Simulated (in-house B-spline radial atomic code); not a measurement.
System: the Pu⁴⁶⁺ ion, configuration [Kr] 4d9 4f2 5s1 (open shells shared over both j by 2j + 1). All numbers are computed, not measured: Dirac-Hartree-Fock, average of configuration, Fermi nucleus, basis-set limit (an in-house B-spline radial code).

```
Z = 94
electrons = 48.0
configuration = [Kr] 4d9 4f2 5s1
hamiltonian = dirac
method = hf
spin_polarised = False
nucleus = fermi
rms_radius = 5.8948
mass_number = 244
atomic_mass = 244.064204401
speed_of_light = 137.035999084
```

Wanted: the large and small radial components of the 4d5/2 spinor.

The spinor has κ = −3: the large component has l = 2 and 1 radial node (r = 0.159 bohr), the small one has l = 3. The small component carries 0.37 % of the norm; ⟨r⟩ = 0.315 bohr and the eigenvalue is −2649 eV.

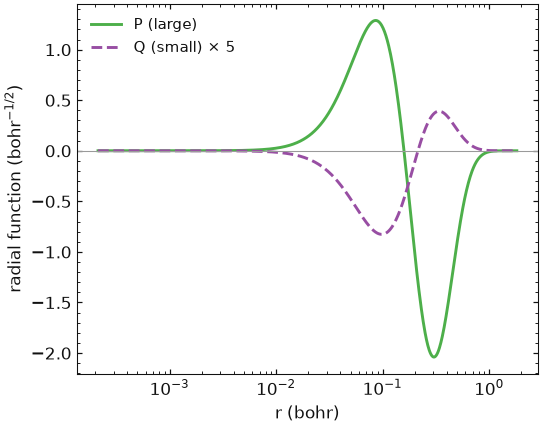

The calculation behind this took 0.63 s of wall time on one thread (processor not recorded).
